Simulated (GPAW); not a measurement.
# TiC: crystal density minus free atoms

TiC in the cubic space group Fm3̄m, a = 4.336 Å. Plotted is the PBE density from GPAW (a 550 eV cutoff and 9 × 9 × 9 k-points) minus the superposed densities of free spherical atoms, in a plane that holds the shortest Ti–C distance. The geometry is the one relaxed with PBE. Red marks more electrons than in the free atoms, blue fewer; grey discs hide the 0.65 Å about each nucleus in or near the plane.

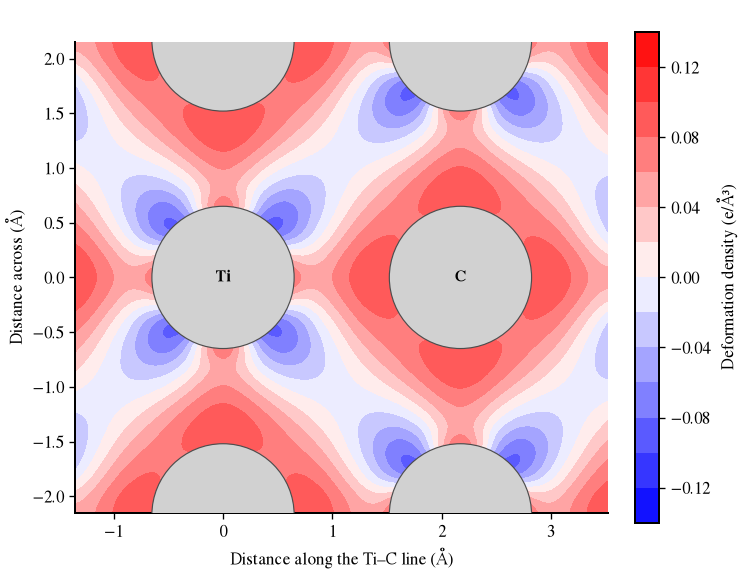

Ti and C are 2.17 Å apart. Halfway between them the deformation density is 0.076 e/Å³. Counted over the region closer to an atom than to any other, the charges are C −0.39 e and Ti +0.39 e (positive where electrons were lost). In the whole cell, more than half an ångström from the nuclei, the deformation density runs from −0.194 to 0.142 e/Å³.

Values given without a source come from calculations.

The run (GPAW, SCF and density, PBE, TiC, 2 atoms, k-mesh 9×9×9, cutoff 550 eV) took 6.2 s on 4 MPI ranks of Arm Neoverse V2, shared host.
